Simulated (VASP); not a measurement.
# States at the surface and inside: Pd(110)

A slab of 9 layers with Pd(110) faces, relaxed. A PBEsol calculation by VASP (a plane-wave cutoff of 320 eV and 8 × 11 × 1 k-points). The map gives each layer's density of states an atom. Energies come in steps of 0.2 eV.

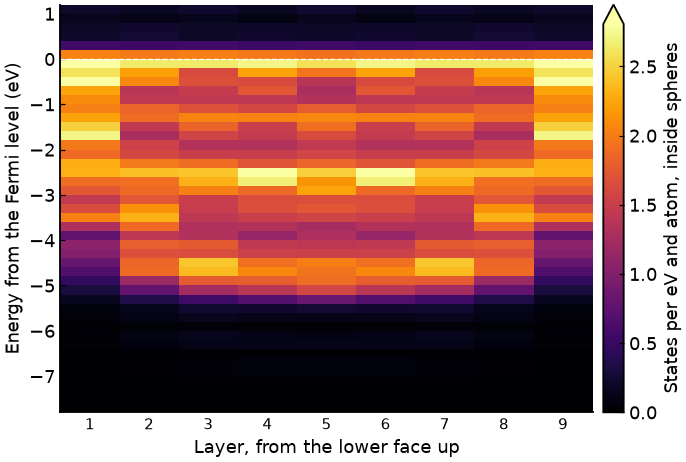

The filled d band is narrower in the outermost layers, with a standard deviation of 1.3 eV against 1.5 eV in the middle. The centre of the filled d band lies 0.6 eV higher in the outermost layers. Spin–orbit coupling isn't included.

Cost of the run (VASP, SCF, PBEsol, Pd, 9 atoms, k-mesh 8×11×1, cutoff 320 eV): 57 s of wall time on 4 MPI ranks of AMD EPYC 7R43 (Zen 3), shared host.
